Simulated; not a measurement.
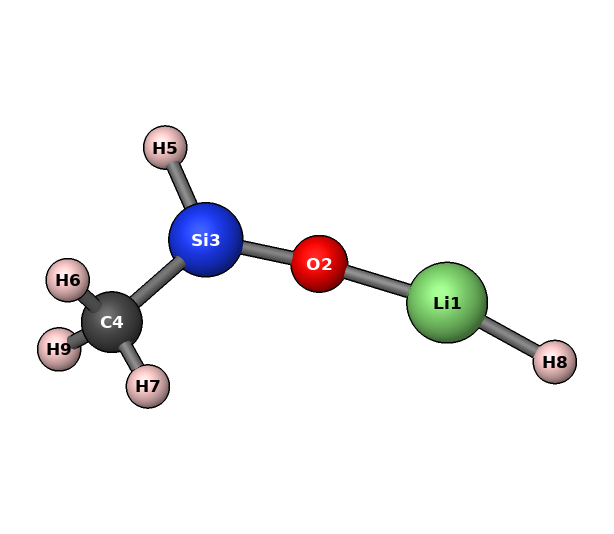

The questions are on Mulliken charges. The computed structure is the end point of a PBE-D4/def2-SVP optimisation. No frequency run is at hand to confirm it as a minimum. Properties computed with RKS PBE-D4/def2-SVP.

Q: Which atom carries the highest charge (most positive or least negative)?

A: Si3 (0.58 e).

Q: And the lowest?

A: O2 (−0.47 e).

List the Mulliken charges.

```tsv
atom	value (e)
Li1	0.22
O2	−0.47
Si3	0.58
C4	−0.32
H5	−0.03
H6	0.10
H7	0.11
H8	−0.29
H9	0.10
```

Mulliken values depend strongly on the basis set and can even reverse the polarity of a bond.

The run behind this (9 atoms in its input) needed 60 s of wall time on 2 threads of Arm Neoverse V2. The host was shared, and the program was a development build.
